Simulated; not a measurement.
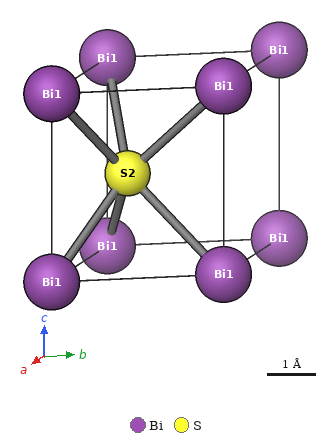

Figure 1. The structure (ball-and-stick view of the cell of the calculation, seen slightly off an axis; atoms are numbered from 1 in the order of the input). An atom can appear more than once, as a periodic image. Near neighbours in the periodic cell (some may lie outside the picture): Bi has 6 S at 2.96 Å; S has 6 Bi at 2.96 Å.

**Single-point calculation, with input and output: BiS**

System: BiS (P-6m2, 2 atoms in the cell).
Method: DFT, r2SCAN, plane waves, PAW, no spin polarisation.

The structure was built on a prototype by a generator; it need not be a known phase. Some settings of this run were made unusual or wrong on purpose. Figures and captions count atoms from 1; the log counts them from 0 in places.

### Input file
```yaml
crystal:
  lattice:
    - [3.715677853229, 0.0, 0.0]
    - [-1.857838926614, 3.217871413175, 0.0]
    - [0.0, 0.0, 4.0868519302]
  atoms:
    - { symbol: Bi, position: [-3.700743415525e-17, 0.0, 0.0] }
    - { symbol: S, position: [0.6666666666667, 0.3333333333333, 0.5] }
basis:
  ecutwfc: 500
  ecutrho_ratio: 4
kpoints:
  mp_grid: { grid: [10, 9, 9] }
hamiltonian:
  xc: r2scan
scf:
  occupations: { method: gaussian, width: 0.05 }
  max_iter: 100
output:
  forces: true
  stress: true
```

Command:
```bash
dft run input.yaml --threads 2 --pin off --max-ram 2662MiB --backend cpu --events-out ev --progress --plain --runs-dir out
```

### The program's output
```
Warning: crystal.symmetry: narrowed to the stabiliser of the k-point mesh — unitary ops 12 → 2; excluded 10 operations that carry a point of the 10×9×9 mesh (shift [0, 0, 0]) off the mesh (the run samples exactly the mesh kpoints.mp_grid names, as under crystal.symmetry.detect: false, and its converged state has the mesh's symmetry, not the crystal's; ε∞, the Born charges and the force constants of a linear response (`dielectric:` by the response, `phonons.method: dfpt`) are averaged over those of the crystal's operations that the state keeps within a tolerance, where `mesh_tensors`, `unaveraged_element` or `gamma_mean_max_change_ev_ang2` stands beside them; a row that `dielectric.field_direction` solves alone is averaged likewise, with nothing beside; a Γ-centred mesh of equal divisions is mapped onto itself by every operation and keeps the whole group, as does a half-shifted one under kpoints.further_shifts: images)
Engine: dft, x86_64-unknown-linux-gnu
Pseudopotentials: kind: paw
Pseudopotential: Bi, paw, valence charge 15, recommended cutoff 500 eV (meta_gga), Bi.paw
Pseudopotential: S, paw, valence charge 6, recommended cutoff 500 eV (meta_gga), S.paw
Functional definition: r2SCAN
  parameter k0 = 0.174
  parameter k1 = 0.065
  parameter a1 = 4.9479
  exchange = r2scan_x(k0 = k0, k1 = k1, a1 = a1)
  correlation = r2scan_c
Crystal: 2 atoms, lattice volume = 48.865 Å³
Basis set: ecut = 500 eV, 1239 PW (Γ), exchange–correlation on 120×120×120 points (64 copies of the dense FFT grid, shifted against one another)
Bands: 15, of which v1, the nominal top of the filled ones, is band 11 counted from 1 (10 counted from 0)
Symmetry: 2 space group operations
k-points: 230 of 810 (time reversal used)
Non-local potential: Bi, projectors of the file, l = 0: 2, l = 1: 2, l = 2: 2, l = 3: 2
Non-local potential: S, projectors of the file, l = 0: 2, l = 1: 2, l = 2: 2
PAW form: soft (Blöchl's): semilocal exchange-correlation on the pseudo side does not see the compensation charge
PAW frozen core: Bi, regenerated for the run's functional (the file was generated under x = pbe(κ = 0.804, μ = 0.2195149727645171), c = pbe(β = 0.06672455060314922))
PAW frozen core: S, regenerated for the run's functional (the file was generated under x = pbe(κ = 0.804, μ = 0.2195149727645171), c = pbe(β = 0.06672455060314922))
PAW one-centre angular grid: Bi, 590 points (default); XC on 160 Gauss nodes
PAW one-centre angular grid: S, 302 points (default); XC on 160 Gauss nodes
Initial density: superposition of atomic densities (neutral atoms: chi_scale 0, normalization atom), corrected by the library's trained network
Initial wavefunctions: pseudopotential atomic-orbital guess
Functional: x = r2scan, c = r2scan; τ floored in thin density (d = 2e-4 eV/Å³)
SCF iter   1: F=—  HF=-13317.014632 eV  |F-HF|=—  |Δ(HF+E_count)|=         —  Δρ=5.45e-3  dr2=1.85e-2  dr2_τ=4.05e-3  ethr=1.77e-3  ⟨swp⟩=5.9  Hψ=20401  notcnv=0
preconditioner: auto → none  [metal: Δε(μ)=0.001 eV  Ē_g=11.318 eV  σ=0.050 eV  W_gap=0.01  n_scr=8 (ndim 8)  ℏωp=17.6 eV  f_vac=0.000  D(μ)=0.90/eV (n_scr^D=2)  sad-step TF]
SCF iter   2: F=—  HF=-13317.029255 eV  |F-HF|=—  |Δ(HF+E_count)|=   1.46e-2  Δρ=3.51e-3  dr2=8.78e-3  dr2_τ=9.62e-5  ethr=8.82e-5  ⟨swp⟩=2.8  Hψ=7837  notcnv=0  defer=93
SCF iter   3: F=—  HF=-13317.029313 eV  |F-HF|=—  |Δ(HF+E_count)|=   5.80e-5  Δρ=1.63e-3  dr2=2.36e-3  dr2_τ=7.83e-5  ethr=4.18e-5  ⟨swp⟩=2.0  Hψ=5392  notcnv=0  defer=93
SCF iter   4: F=—  HF=-13317.028863 eV  |F-HF|=—  |Δ(HF+E_count)|=   4.50e-4  Δρ=3.46e-4  dr2=6.54e-5  dr2_τ=1.89e-6  ethr=1.12e-5  ⟨swp⟩=2.5  Hψ=4362  notcnv=0  defer=93
SCF iter   5: F=—  HF=-13317.028928 eV  |F-HF|=—  |Δ(HF+E_count)|=   6.46e-5  Δρ=1.57e-4  dr2=1.58e-5  dr2_τ=5.56e-7  ethr=3.11e-7  ⟨swp⟩=2.3  Hψ=5027  notcnv=0  defer=93
SCF iter   6: F=—  HF=-13317.028935 eV  |F-HF|=—  |Δ(HF+E_count)|=   7.25e-6  Δρ=2.07e-5  dr2=2.63e-7  dr2_τ=1.66e-8  ethr=7.51e-8  ⟨swp⟩=2.0  Hψ=4636  notcnv=0  defer=93
SCF iter   7: F=-13317.028935 eV  HF=-13317.028935 eV  |F-HF|=7.19e-9  |Δ(HF+E_count)|=   6.09e-8  Δρ=5.82e-6  dr2=1.52e-8  dr2_τ=5.56e-10  ethr=4.76e-10  ⟨swp⟩=5.0  Hψ=12655  notcnv=0
SCF 1 converged in 7 iterations: F = -13317.028935 eV  dr2 = 1.52e-8
  greatest PAW one-centre occupation: 0.988 electrons in one spin orbital (limit 2), on the Bi atom at site 0 (counted from 0), in its partial waves of l = 2
```

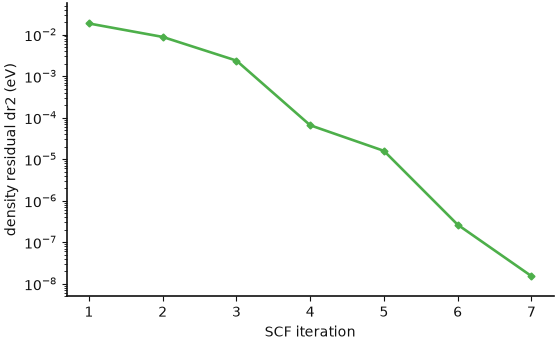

Figure 2. Convergence of the self-consistent field: density residual dr2 against the SCF iteration. The residual falls at every step.

```
SCF converged after 7 iterations
Free energy (F): -13317.028935 eV
Harris-Foulkes:  -13317.028935 eV  (|F-HF|=7.19e-9)
Internal energy: -13317.027635 eV  (E = F + TS)
E sigma→0 (E₀):  -13317.028285 eV
Entropy (-TS):   -0.001300 eV (-0.650 meV/atom)
Fermi energy:    10.340626 eV
--- Per-component energies (eV) ---
  E_band       = -99.043311
  E_kinetic    = 405.972337
  E_local      = -1559.841909  (includes V_loc(G=0)·N_el)
  E_nonlocal   = 591.526036
  E_hartree    = 499.780459
  E_xc         = -232.667755
  E_vxc        = -250.837004  (∫ρ·V_xc dr)
  E_paw        = -11297.738359  (= ΣΔE_a)
  E_vpaw       = -300.533616  (= ΣTr[D̂ρ^β])
  E_aug_tail   = -0.000274  (compensation charges beyond the density's cutoff)
  E_vtau       = 15.107300  (kinetic-family band-sum trace: ∫τ·v_τ [+ j·A + Jᵃ·Aᵃ] dr)
  E_ewald      = -1724.823949
  E_core_change = 0.765780  (= ΣΔE_core)
  E_smearing   = -0.001300  (= −TS)
  E_closure    = -0.000000  (closes the sum)
  Σ components = -13317.028935   (vs F -13317.028935, Δ=0.00e0)
--- Forces (eV/Å), atoms counted from 1 ---
  atom   1  Bi    -0.03262951    -0.00848296     0.00000000
  atom   2  S      0.03264683     0.00845080     0.00000000
  max |Σ_I F_I| component: 3.22e-5 eV/Å
--- Stress (GPa, compression-positive) ---
       -0.068814      -0.275963       0.000000
       -0.275963      -0.293618       0.000000
        0.000000       0.000000       0.519217
  P = ⅓ Tr σ = 0.0523 GPa (0.523 kbar)
```

### What the run reported

```csv
quantity,value
outcome,converged
space group (tolerance 0.01 Å),P-6m2 (187)
electrons treated,21
free energy,−13317.0289 eV
Fermi energy,10.341 eV
pressure,0.05 GPa
largest force (length of the vector),0.034 eV/Å
hardware,"2 threads of Intel Xeon (Granite Rapids), 32 GiB of memory available, shared host"
wall time,7.1 s (CPU time 14 s)
peak memory,0.63 GiB
```

This input holds a deliberate fault: a mesh that breaks the symmetry (`kpoints.mp_grid.grid`). The mesh lacks the symmetry of the lattice, so spurious forces and shear stress can appear. The program still converged, but the numbers can't be taken as results for the intended system. The program warns: the k-point mesh lowers the symmetry that the run can use.
